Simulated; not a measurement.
## Electronic structure of CH5Cl2NOSi in real space

```yaml
atoms:
  - { symbol: Si, position_ang: [0.7158, 0.8078, 0.1914] }
  - { symbol: O, position_ang: [2.3354, 0.4997, 0.4153] }
  - { symbol: N, position_ang: [-0.0088, -0.6847, -0.2125] }
  - { symbol: C, position_ang: [-1.4274, -1.0389, -0.1512] }
  - { symbol: H, position_ang: [0.5746, -1.3263, -0.7569] }
  - { symbol: Cl, position_ang: [-0.2266, 1.5582, 1.8932] }
  - { symbol: Cl, position_ang: [0.5603, 2.3306, -1.2522] }
  - { symbol: H, position_ang: [2.9275, 1.2521, 0.2294] }
  - { symbol: H, position_ang: [-1.9435, -0.3704, 0.5640] }
  - { symbol: H, position_ang: [-1.9438, -0.9488, -1.1340] }
  - { symbol: H, position_ang: [-1.5633, -2.0794, 0.2136] }
```

These are results of an electronic-structure code, UKS BLYP-D4/def2-SVP, not measurements.

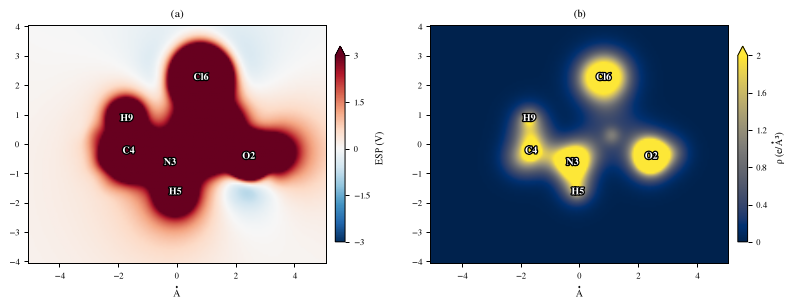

Figure 1. (a) molecular electrostatic potential; (b) total electron density on the plane of atoms N3, C4 and H9.

> Describe what can be read from this map.

The section cuts through O, N, C, H and Cl sites.
C–N (1.46 Å): ρ is about 1.8 e/Å³ halfway.
N–H (1.02 Å): the density is about 2.7 e/Å³ at the midpoint.
C–H (1.11 Å): ρ is about 1.9 e/Å³ halfway.
In this plane, outside the dense part of the molecule, the potential is most negative (−0.8 V) near O2.

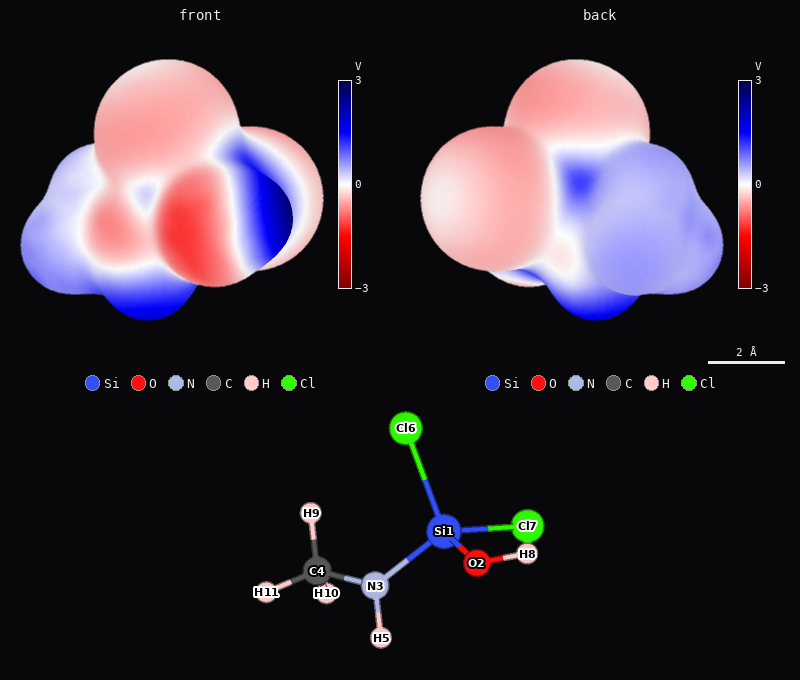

Figure 2. The molecular electrostatic potential painted on the density surface at 0.002 e/bohr³, seen from the front and from behind; red is negative and blue positive. The bare structure is drawn below in the same view.

> Where is the surface potential most negative and most positive?

The most negative region (about −1.2 V) lies over O2, the most positive (about +2.5 V) over H8. O2 is a likely acceptor of a hydrogen bond.

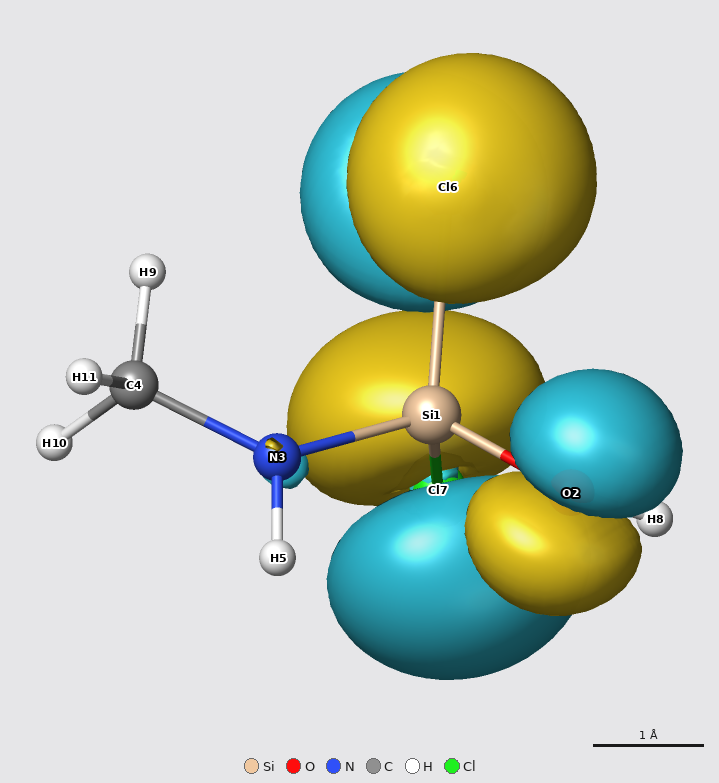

Figure 3. The HOMO−1 at ±0.08 Å⁻³ᐟ² (yellow and cyan are the two phases), seen at a tilt.

> What is the character of this orbital?

By Hirshfeld shares it lies mainly on Cl7 (about 45 %), Cl6 (about 35 %) and O2 (about 10 %); largely a combination of lone pairs on Cl7, Cl6 and O2. Its energy is −6.95 eV.

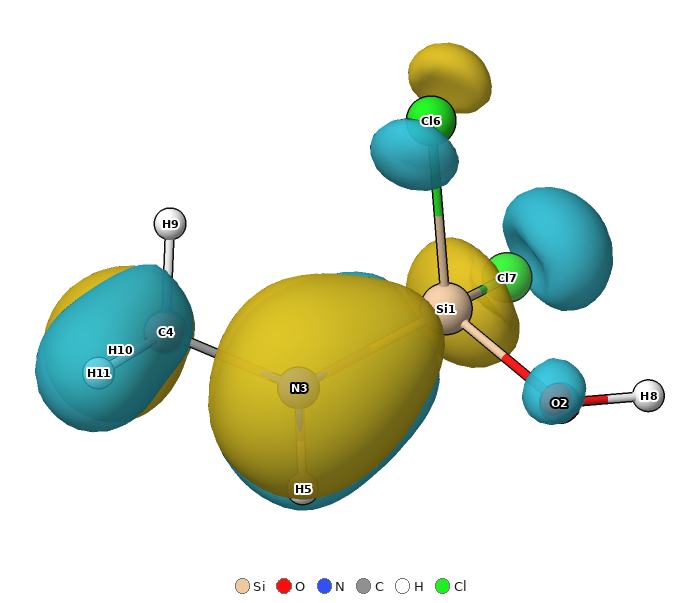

Figure 4. The HOMO at ±0.1 Å⁻³ᐟ² (yellow and cyan are the two phases), seen across its widest extent.

> Where does this orbital lie, and at what energy?

Its weight (Hirshfeld) is mainly on N3 (about 60 %), C4 (about 10 %) and Cl7 (about 5 %). Its energy is −5.62 eV.

The BLYP-D4/def2-SVP relaxation behind this (11 atoms in its input) took 1.7 min of wall time on 4 threads of Arm Neoverse N1, with a peak memory of 0.22 GiB. Launch command: `dft run input.yaml --threads 4 --pin off --max-ram 5120MiB --backend cpu --events-out ev --progress --plain --runs-dir out`. The host was shared, and the program was a development build.
